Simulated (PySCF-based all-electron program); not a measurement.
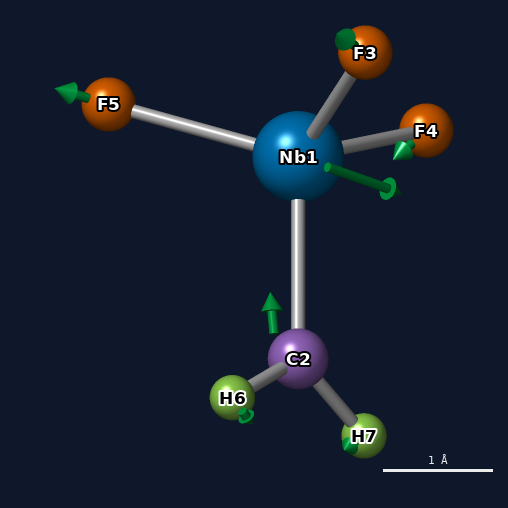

Arrows show the forces on the atoms, 0.7 Å of arrow for 1 eV/Å; forces under a tenth of the largest aren't drawn. Charge 0, singlet. Level of theory: PBE, all-electron, scalar-relativistic (Koelling-Harmon), large uncontracted Gaussian sets (PySCF-based all-electron program).

**On which atom is the force largest, and how large is it?**

On Nb1: 1.39 eV/Å.

**Along which bond is the force strongest?**

Nb1–F4, now 1.870 Å: the forces pull its atoms together, so a first step downhill shortens it.

List the force components in the frame of the picture (x right, y up, z towards the viewer), in eV/Å.

```csv
atom,Fx,Fy,Fz
Nb1,0.98,−0.35,−0.92
C2,−0.05,0.55,−0.09
F3,−0.24,0.16,0.45
F4,−0.25,−0.22,0.24
F5,−0.44,0.13,0.24
H6,0.13,−0.18,−0.15
H7,−0.14,−0.10,0.22
```
